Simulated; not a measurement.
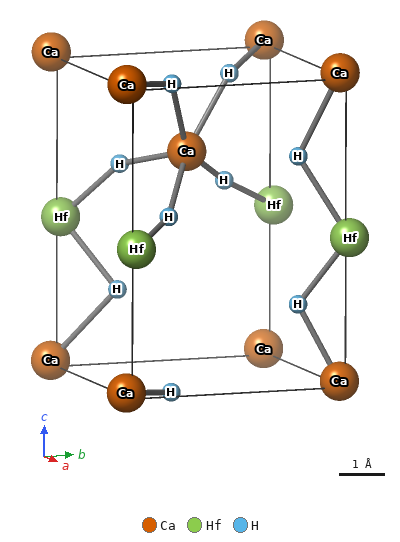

Figure 1. The structure as given in the input (ball-and-stick view of the cell of the calculation, seen slightly off an axis). An atom can appear more than once, as a periodic image.

## Ca2HfH8: geometry relaxation (part 1 of 3)

The run: geometry relaxation of Ca2HfH8 (P1, 11 atoms in the cell). Method and program: DFT PBE, scalar-relativistic, plane waves, PAW.

The structure was made by a generator, so it may or may not be a known phase. The run did not end well.

**Input file**
```yaml
crystal:
  lattice:
    - [3.5839768539, -3.6410503047, 0.017598934]
    - [3.5901062129, 3.6471055584, -0.0040967801]
    - [0.0135479898, -0.021506168, 7.0336770642]
  atoms:
    - { symbol: Ca, position: [-0.0247078968, -0.0192351711, 1.0176190097] }
    - { symbol: Ca, position: [0.4621497671, 0.4442769153, 0.7291600854] }
    - { symbol: Hf, position: [-0.0160738414, 0.0234636446, 0.4824795086] }
    - { symbol: H, position: [0.3507877375, 0.6834949872, 0.9612157032] }
    - { symbol: H, position: [0.2094092878, 0.711011946, 0.5983270479] }
    - { symbol: H, position: [0.6758806771, 0.2983476602, 0.9764601977] }
    - { symbol: H, position: [0.7475034019, 0.2590171762, 0.5537275209] }
    - { symbol: H, position: [0.8512992533, 0.82982066, 0.7396593296] }
    - { symbol: H, position: [0.8778687901, 0.8205346062, 0.2628956771] }
    - { symbol: H, position: [0.1783721128, 0.2307852101, 0.6674233955] }
    - { symbol: H, position: [0.1875107106, 0.2184823651, 0.2610325245] }
basis:
  ecutwfc: 420
kpoints:
  mp_grid: { grid: [4, 4, 2] }
hamiltonian:
  xc: pbe
scf:
  occupations: { method: gaussian, width: 0.1 }
  lower_state_search: "off"
output:
  forces: true
  stress: true
  eigenvalues: true
relax:
  adjacent_minimum: "off"
  f_tol: 0.025
  max_steps: 60
  cell: { stress_tol: 0.25 }
```

Hardware: 1 thread of Arm Neoverse N1, 54 GiB of memory available, shared host.

Command:
```bash
dft run input.yaml --threads 1 --pin off --max-ram 2560MiB --backend cpu --events-out ev --progress --plain --runs-dir out
```

**Log**
```
Engine: dft, aarch64-unknown-linux-gnu
Pseudopotentials: kind: paw
Pseudopotential: Ca, paw, valence charge 10, recommended cutoff 420 eV (normal), Ca.paw
Pseudopotential: Hf, paw, valence charge 26, recommended cutoff 420 eV (normal), Hf.paw
Pseudopotential: H, paw, valence charge 1, recommended cutoff 420 eV (normal), H.paw
Functional definition: PBE
  parameter kappa = 0.804
  parameter beta = 0.06672455060314922
  exchange = pbe_x(kappa = kappa, mu = beta*pi^2/3)
  correlation = pbe_c(beta = beta)
Crystal: 11 atoms, lattice volume = 183.878 Å³
Basis set: ecut = 420 eV, 3611 PW (Γ), exchange–correlation on 72×72×96 points (8 copies of the dense FFT grid, shifted against one another)
Bands: 38, of which v1, the nominal top of the filled ones, is band 27 counted from 1 (26 counted from 0)
Symmetry: 1 space group operations
Space group: P1 (ITA 1), of the structure as read, at distance tolerance 5.7e-5 Å
k-points: 20 of 32 (time reversal used)
Non-local potential: Ca, projectors of the file, l = 0: 3, l = 1: 2, l = 2: 2
Non-local potential: Hf, projectors of the file, l = 0: 3, l = 1: 2, l = 2: 2, l = 3: 3
Non-local potential: H, projectors of the file, l = 0: 2, l = 1: 1
PAW form: soft (Blöchl's): semilocal exchange-correlation on the pseudo side does not see the compensation charge
PAW one-centre angular grid: Ca, 110 points (default); XC on 64 Gauss nodes
PAW one-centre angular grid: Hf, 590 points (default); XC on 64 Gauss nodes
PAW one-centre angular grid: H, 110 points (default); XC on 64 Gauss nodes
Initial density: superposition of atomic densities (neutral atoms: chi_scale 0, normalization atom), corrected by the library's trained network
Initial wavefunctions: pseudopotential atomic-orbital guess
Functional: x = pbe(κ = 0.804, μ = 0.2195149727645171), c = pbe(β = 0.06672455060314922)
SCF iter   1: F=—  HF=-19481.787667 eV  |F-HF|=—  |Δ(HF+E_count)|=         —  Δρ=5.57e-3  dr2=1.67e-1  ethr=1.77e-3  ⟨swp⟩=8.7  Hψ=3763  notcnv=0  defer=8
preconditioner: auto → Resta (q_TF=auto, 2.224 Å⁻¹)  ε∞=2.9  [insulator: Δε(μ)=1.086 eV  Ē_g=10.782 eV  σ=0.100 eV  W_gap=1.00  n_scr=36 (ndim 8)  ℏωp=15.0 eV  f_vac=0.139  D(μ)=0.00/eV (n_scr^D=0)  ε∞_Penn≈2.9]
SCF iter   2: F=—  HF=-19481.746600 eV  |F-HF|=—  |Δ(HF+E_count)|=   4.11e-2  Δρ=2.48e-3  dr2=3.22e-2  ethr=3.09e-4  ⟨swp⟩=2.0  Hψ=1000  notcnv=0  defer=42
SCF iter   3: F=—  HF=-19481.742111 eV  |F-HF|=—  |Δ(HF+E_count)|=   4.49e-3  Δρ=1.02e-3  dr2=2.53e-3  ethr=5.96e-5  ⟨swp⟩=2.0  Hψ=934  notcnv=0  defer=42
SCF iter   4: F=—  HF=-19481.742108 eV  |F-HF|=—  |Δ(HF+E_count)|=   2.81e-6  Δρ=6.15e-4  dr2=9.85e-4  ethr=4.68e-6  ⟨swp⟩=2.1  Hψ=1144  notcnv=0  defer=42
SCF iter   5: F=—  HF=-19481.742078 eV  |F-HF|=—  |Δ(HF+E_count)|=   2.99e-5  Δρ=2.65e-4  dr2=2.29e-4  ethr=1.82e-6  ⟨swp⟩=2.0  Hψ=900  notcnv=0  defer=42
SCF iter   6: F=—  HF=-19481.742130 eV  |F-HF|=—  |Δ(HF+E_count)|=   5.17e-5  Δρ=7.26e-5  dr2=2.36e-5  ethr=4.23e-7  ⟨swp⟩=2.0  Hψ=1138  notcnv=0  defer=42
SCF iter   7: F=—  HF=-19481.742121 eV  |F-HF|=—  |Δ(HF+E_count)|=   9.25e-6  Δρ=1.68e-5  dr2=9.65e-7  ethr=4.38e-8  ⟨swp⟩=2.0  Hψ=1060  notcnv=0  defer=125
SCF iter   8: F=-19481.742123 eV  HF=-19481.742122 eV  |F-HF|=5.35e-8  |Δ(HF+E_count)|=   1.84e-6  Δρ=4.34e-6  dr2=6.64e-8  ethr=1.85e-10  ⟨swp⟩=9.3  Hψ=4160  notcnv=0
SCF 1 converged in 8 iterations: F = -19481.742123 eV  dr2 = 6.64e-8
  greatest PAW one-centre occupation: 0.999 electrons in one spin orbital (limit 2), on the Hf atom at site 2 (counted from 0), in its partial waves of l = 0
relax step   1: F+E_penalty+E_count = -19481.74212254 eV  Δ(F+E_penalty+E_count) = +0.000e0 eV  max|allowed force component| = 2.115e0 eV/Å  Δτ_max = 0.0000 Å  P = -0.268 GPa  Ω = 183.878 Å³  (8 SCF iters, dr2 threshold 1.00e-7 eV, accepted)
Crystal: 11 atoms, lattice volume = 181.460 Å³
Basis set: ecut = 420 eV, 3543 PW (Γ), exchange–correlation on 72×72×96 points (8 copies of the dense FFT grid, shifted against one another)
Initial density: handed on by an earlier stage of this run
Initial wavefunctions: those handed on with the density
iter 1 solved again at ethr=1.34e-3 eV; its pass at ethr=3.10e-3 eV (dr2=7.24e-1 eV) is discarded
SCF iter   1: F=—  HF=-19482.878164 eV  |F-HF|=—  |Δ(HF+E_count)|=         —  Δρ=2.27e-2  dr2=7.19e-1  ethr=1.34e-3  ⟨swp⟩=2.0  Hψ=4899  notcnv=0
preconditioner: auto → Resta (q_TF=auto, 2.229 Å⁻¹)  ε∞=2.9  [insulator: Δε(μ)=0.868 eV  Ē_g=10.963 eV  σ=0.100 eV  W_gap=1.00  n_scr=36 (ndim 8)  ℏωp=15.1 eV  f_vac=0.151  D(μ)=0.00/eV (n_scr^D=0)  ε∞_Penn≈2.9]
SCF iter   2: F=—  HF=-19482.735256 eV  |F-HF|=—  |Δ(HF+E_count)|=   1.43e-1  Δρ=1.04e-2  dr2=1.24e-1  ethr=1.33e-3  ⟨swp⟩=3.8  Hψ=1375  notcnv=0
SCF iter   3: F=—  HF=-19482.730967 eV  |F-HF|=—  |Δ(HF+E_count)|=   4.29e-3  Δρ=2.38e-3  dr2=9.79e-3  ethr=2.30e-4  ⟨swp⟩=2.6  Hψ=1293  notcnv=0
SCF iter   4: F=—  HF=-19482.732868 eV  |F-HF|=—  |Δ(HF+E_count)|=   1.90e-3  Δρ=8.61e-4  dr2=1.87e-3  ethr=1.81e-5  ⟨swp⟩=2.1  Hψ=1288  notcnv=0
SCF iter   5: F=—  HF=-19482.732064 eV  |F-HF|=—  |Δ(HF+E_count)|=   8.04e-4  Δρ=3.88e-4  dr2=3.36e-4  ethr=3.46e-6  ⟨swp⟩=2.0  Hψ=1271  notcnv=0
SCF iter   6: F=—  HF=-19482.732402 eV  |F-HF|=—  |Δ(HF+E_count)|=   3.38e-4  Δρ=1.04e-4  dr2=1.90e-5  ethr=6.23e-7  ⟨swp⟩=2.0  Hψ=1206  notcnv=0
SCF iter   7: F=—  HF=-19482.732417 eV  |F-HF|=—  |Δ(HF+E_count)|=   1.54e-5  Δρ=2.78e-5  dr2=2.19e-6  ethr=3.53e-8  ⟨swp⟩=2.0  Hψ=1226  notcnv=0
SCF iter   8: F=-19482.732421 eV  HF=-19482.732421 eV  |F-HF|=2.35e-7  |Δ(HF+E_count)|=   3.91e-6  Δρ=7.75e-6  dr2=1.52e-7  ethr=2.04e-9  ⟨swp⟩=7.3  Hψ=3585  notcnv=0
SCF 2 converged in 8 iterations: F = -19482.732421 eV  dr2 = 1.52e-7
[... from here on the iterations of each SCF are left out, up to the last one ...]
relax step   2: F+E_penalty+E_count = -19482.73242133 eV  Δ(F+E_penalty+E_count) = -9.903e-1 eV  max|allowed force component| = 2.318e0 eV/Å  Δτ_max = 0.1948 Å  P = +1.160 GPa  Ω = 181.460 Å³  energy of the carried Pulay correction = +1.413e-3 eV  (8 SCF iters, dr2 threshold 1.10e-6 eV, accepted)
Crystal: 11 atoms, lattice volume = 181.430 Å³
Basis set: ecut = 420 eV, 3557 PW (Γ), exchange–correlation on 72×72×96 points (8 copies of the dense FFT grid, shifted against one another)
preconditioner: auto → Resta (q_TF=auto, 2.229 Å⁻¹)  ε∞=3.0  [insulator: Δε(μ)=1.425 eV  Ē_g=10.704 eV  σ=0.100 eV  W_gap=1.00  n_scr=36 (ndim 8)  ℏωp=15.1 eV  f_vac=0.144  D(μ)=0.00/eV (n_scr^D=0)  ε∞_Penn≈3.0]
SCF 3 converged in 7 iterations: F = -19483.121523 eV  dr2 = 7.45e-7
relax step   3: F+E_penalty+E_count = -19483.12152278 eV  Δ(F+E_penalty+E_count) = -3.891e-1 eV  max|allowed force component| = 5.417e-1 eV/Å  Δτ_max = 0.1911 Å  P = -0.087 GPa  Ω = 181.430 Å³  energy of the carried Pulay correction = +1.431e-3 eV  (7 SCF iters, dr2 threshold 1.10e-6 eV, accepted)
Crystal: 11 atoms, lattice volume = 180.737 Å³
Basis set: ecut = 420 eV, 3539 PW (Γ), exchange–correlation on 72×72×96 points (8 copies of the dense FFT grid, shifted against one another)
preconditioner: auto → Resta (q_TF=auto, 2.231 Å⁻¹)  ε∞=3.0  [insulator: Δε(μ)=1.575 eV  Ē_g=10.821 eV  σ=0.100 eV  W_gap=1.00  n_scr=36 (ndim 8)  ℏωp=15.1 eV  f_vac=0.146  D(μ)=0.00/eV (n_scr^D=0)  ε∞_Penn≈3.0]
SCF 4 converged in 7 iterations: F = -19483.235014 eV  dr2 = 3.30e-7
relax step   4: F+E_penalty+E_count = -19483.23501358 eV  Δ(F+E_penalty+E_count) = -1.135e-1 eV  max|allowed force component| = 2.977e-1 eV/Å  Δτ_max = 0.1946 Å  P = -0.125 GPa  Ω = 180.737 Å³  energy of the carried Pulay correction = +1.840e-3 eV  (7 SCF iters, dr2 threshold 1.10e-6 eV, accepted)
Crystal: 11 atoms, lattice volume = 179.322 Å³
Basis set: ecut = 420 eV, 3505 PW (Γ), exchange–correlation on 72×72×96 points (8 copies of the dense FFT grid, shifted against one another)
preconditioner: auto → Resta (q_TF=auto, 2.234 Å⁻¹)  ε∞=3.0  [insulator: Δε(μ)=1.782 eV  Ē_g=10.824 eV  σ=0.100 eV  W_gap=1.00  n_scr=36 (ndim 8)  ℏωp=15.2 eV  f_vac=0.145  D(μ)=0.00/eV (n_scr^D=0)  ε∞_Penn≈3.0]
SCF 5 converged in 7 iterations: F = -19483.330194 eV  dr2 = 1.21e-7
relax step   5: F+E_penalty+E_count = -19483.33019441 eV  Δ(F+E_penalty+E_count) = -9.518e-2 eV  max|allowed force component| = 2.021e-1 eV/Å  Δτ_max = 0.1907 Å  P = -0.271 GPa  Ω = 179.322 Å³  energy of the carried Pulay correction = +2.679e-3 eV  (7 SCF iters, dr2 threshold 1.10e-6 eV, accepted)
Crystal: 11 atoms, lattice volume = 175.884 Å³
Basis set: ecut = 420 eV, 3447 PW (Γ), exchange–correlation on 72×72×96 points (8 copies of the dense FFT grid, shifted against one another)
preconditioner: auto → Resta (q_TF=auto, 2.241 Å⁻¹)  ε∞=3.0  [insulator: Δε(μ)=1.952 eV  Ē_g=10.811 eV  σ=0.100 eV  W_gap=1.00  n_scr=36 (ndim 8)  ℏωp=15.3 eV  f_vac=0.138  D(μ)=0.00/eV (n_scr^D=0)  ε∞_Penn≈3.0]
SCF 6 converged in 7 iterations: F = -19483.439015 eV  dr2 = 3.51e-7
relax step   6: F+E_penalty+E_count = -19483.43901520 eV  Δ(F+E_penalty+E_count) = -1.088e-1 eV  max|allowed force component| = 1.903e-1 eV/Å  Δτ_max = 0.2000 Å  P = -0.482 GPa  Ω = 175.884 Å³  energy of the carried Pulay correction = +4.745e-3 eV  (7 SCF iters, dr2 threshold 1.10e-6 eV, accepted)
Crystal: 11 atoms, lattice volume = 171.199 Å³
Basis set: ecut = 420 eV, 3349 PW (Γ), exchange–correlation on 72×72×96 points (8 copies of the dense FFT grid, shifted against one another)
preconditioner: auto → Resta (q_TF=auto, 2.251 Å⁻¹)  ε∞=3.1  [insulator: Δε(μ)=1.993 eV  Ē_g=10.801 eV  σ=0.100 eV  W_gap=1.00  n_scr=36 (ndim 8)  ℏωp=15.5 eV  f_vac=0.127  D(μ)=0.00/eV (n_scr^D=0)  ε∞_Penn≈3.1]
SCF 7 converged in 7 iterations: F = -19483.559563 eV  dr2 = 2.48e-7
relax step   7: F+E_penalty+E_count = -19483.55956319 eV  Δ(F+E_penalty+E_count) = -1.205e-1 eV  max|allowed force component| = 1.681e-1 eV/Å  Δτ_max = 0.1951 Å  P = -0.694 GPa  Ω = 171.199 Å³  energy of the carried Pulay correction = +7.625e-3 eV  (7 SCF iters, dr2 threshold 1.10e-6 eV, accepted)
Crystal: 11 atoms, lattice volume = 164.908 Å³
Basis set: ecut = 420 eV, 3217 PW (Γ), exchange–correlation on 72×72×96 points (8 copies of the dense FFT grid, shifted against one another)
preconditioner: auto → Resta (q_TF=auto, 2.265 Å⁻¹)  ε∞=3.2  [insulator: Δε(μ)=1.963 eV  Ē_g=10.801 eV  σ=0.100 eV  W_gap=1.00  n_scr=36 (ndim 8)  ℏωp=15.8 eV  f_vac=0.114  D(μ)=0.00/eV (n_scr^D=0)  ε∞_Penn≈3.2]
SCF 8 converged in 7 iterations: F = -19483.688659 eV  dr2 = 7.64e-7
relax step   8: F+E_penalty+E_count = -19483.68865926 eV  Δ(F+E_penalty+E_count) = -1.291e-1 eV  max|allowed force component| = 1.704e-1 eV/Å  Δτ_max = 0.1955 Å  P = -0.684 GPa  Ω = 164.908 Å³  energy of the carried Pulay correction = +1.161e-2 eV  (7 SCF iters, dr2 threshold 1.10e-6 eV, accepted)
Crystal: 11 atoms, lattice volume = 157.184 Å³
Basis set: ecut = 420 eV, 3081 PW (Γ), exchange–correlation on 72×72×96 points (8 copies of the dense FFT grid, shifted against one another)
preconditioner: auto → Resta (q_TF=auto, 2.283 Å⁻¹)  ε∞=3.3  [insulator: Δε(μ)=1.857 eV  Ē_g=10.802 eV  σ=0.100 eV  W_gap=1.00  n_scr=36 (ndim 8)  ℏωp=16.2 eV  f_vac=0.096  D(μ)=0.00/eV (n_scr^D=0)  ε∞_Penn≈3.3]
SCF 9 converged in 7 iterations: F = -19483.808625 eV  dr2 = 6.79e-7
relax step   9: F+E_penalty+E_count = -19483.80862489 eV  Δ(F+E_penalty+E_count) = -1.200e-1 eV  max|allowed force component| = 3.425e-1 eV/Å  Δτ_max = 0.1952 Å  P = -0.391 GPa  Ω = 157.184 Å³  energy of the carried Pulay correction = +1.671e-2 eV  (7 SCF iters, dr2 threshold 1.10e-6 eV, accepted)
Crystal: 11 atoms, lattice volume = 149.936 Å³
Basis set: ecut = 420 eV, 2953 PW (Γ), exchange–correlation on 72×72×96 points (8 copies of the dense FFT grid, shifted against one another)
preconditioner: auto → Resta (q_TF=auto, 2.301 Å⁻¹)  ε∞=3.4  [insulator: Δε(μ)=1.752 eV  Ē_g=10.814 eV  σ=0.100 eV  W_gap=1.00  n_scr=36 (ndim 8)  ℏωp=16.6 eV  f_vac=0.081  D(μ)=0.00/eV (n_scr^D=0)  ε∞_Penn≈3.4]
SCF 10 converged in 8 iterations: F = -19483.960051 eV  dr2 = 2.88e-7
relax step  10: F+E_penalty+E_count = -19483.96005061 eV  Δ(F+E_penalty+E_count) = -1.514e-1 eV  max|allowed force component| = 4.922e-1 eV/Å  Δτ_max = 0.2000 Å  P = -0.288 GPa  Ω = 149.936 Å³  energy of the carried Pulay correction = +2.172e-2 eV  (8 SCF iters, dr2 threshold 1.10e-6 eV, accepted)
Crystal: 11 atoms, lattice volume = 143.611 Å³
Basis set: ecut = 420 eV, 2819 PW (Γ), exchange–correlation on 72×72×96 points (8 copies of the dense FFT grid, shifted against one another)
preconditioner: auto → Resta (q_TF=auto, 2.318 Å⁻¹)  ε∞=2.8  [insulator: Δε(μ)=1.983 eV  Ē_g=14.870 eV  σ=0.100 eV  W_gap=1.00  n_scr=36 (ndim 8)  ℏωp=20.1 eV  f_vac=0.082  D(μ)=0.00/eV (n_scr^D=0)  ε∞_Penn≈2.8]
SCF 11 converged in 7 iterations: F = -19484.141137 eV  dr2 = 4.32e-7
relax step  11: F+E_penalty+E_count = -19484.14113724 eV  Δ(F+E_penalty+E_count) = -1.811e-1 eV  max|allowed force component| = 1.013e0 eV/Å  Δτ_max = 0.1919 Å  P = -0.221 GPa  Ω = 143.611 Å³  energy of the carried Pulay correction = +2.626e-2 eV  (7 SCF iters, dr2 threshold 1.10e-6 eV, accepted)
Crystal: 11 atoms, lattice volume = 136.780 Å³
Basis set: ecut = 420 eV, 2647 PW (Γ), exchange–correlation on 72×72×96 points (8 copies of the dense FFT grid, shifted against one another)
preconditioner: auto → Resta (q_TF=auto, 2.337 Å⁻¹)  ε∞=2.9  [insulator: Δε(μ)=1.955 eV  Ē_g=14.905 eV  σ=0.100 eV  W_gap=1.00  n_scr=36 (ndim 8)  ℏωp=20.6 eV  f_vac=0.056  D(μ)=0.00/eV (n_scr^D=0)  ε∞_Penn≈2.9]
SCF 12 converged in 8 iterations: F = -19484.563724 eV  dr2 = 1.82e-7
relax step  12: F+E_penalty+E_count = -19484.56372390 eV  Δ(F+E_penalty+E_count) = -4.226e-1 eV  max|allowed force component| = 6.144e-1 eV/Å  Δτ_max = 0.1948 Å  P = -1.212 GPa  Ω = 136.780 Å³  energy of the carried Pulay correction = +3.138e-2 eV  (8 SCF iters, dr2 threshold 1.10e-6 eV, accepted)
Crystal: 11 atoms, lattice volume = 131.936 Å³
Basis set: ecut = 420 eV, 2547 PW (Γ), exchange–correlation on 72×72×96 points (8 copies of the dense FFT grid, shifted against one another)
preconditioner: auto → Resta (q_TF=auto, 2.351 Å⁻¹)  ε∞=3.0  [insulator: Δε(μ)=1.769 eV  Ē_g=14.973 eV  σ=0.100 eV  W_gap=1.00  n_scr=34 (ndim 8)  ℏωp=21.0 eV  f_vac=0.058  D(μ)=0.00/eV (n_scr^D=0)  ε∞_Penn≈3.0]
SCF 13 converged in 7 iterations: F = -19484.945299 eV  dr2 = 1.07e-6
relax step  13: F+E_penalty+E_count = -19484.94529871 eV  Δ(F+E_penalty+E_count) = -3.816e-1 eV  max|allowed force component| = 6.267e-1 eV/Å  Δτ_max = 0.1949 Å  P = -1.542 GPa  Ω = 131.936 Å³  energy of the carried Pulay correction = +3.514e-2 eV  (7 SCF iters, dr2 threshold 1.10e-6 eV, accepted)
```

Time and hardware: the PBE cell relaxation behind this (11 atoms in its input) was stopped at its time limit after 9.6 min of wall time on one thread of Arm Neoverse N1. The machine was shared with other jobs. The program was a development build.
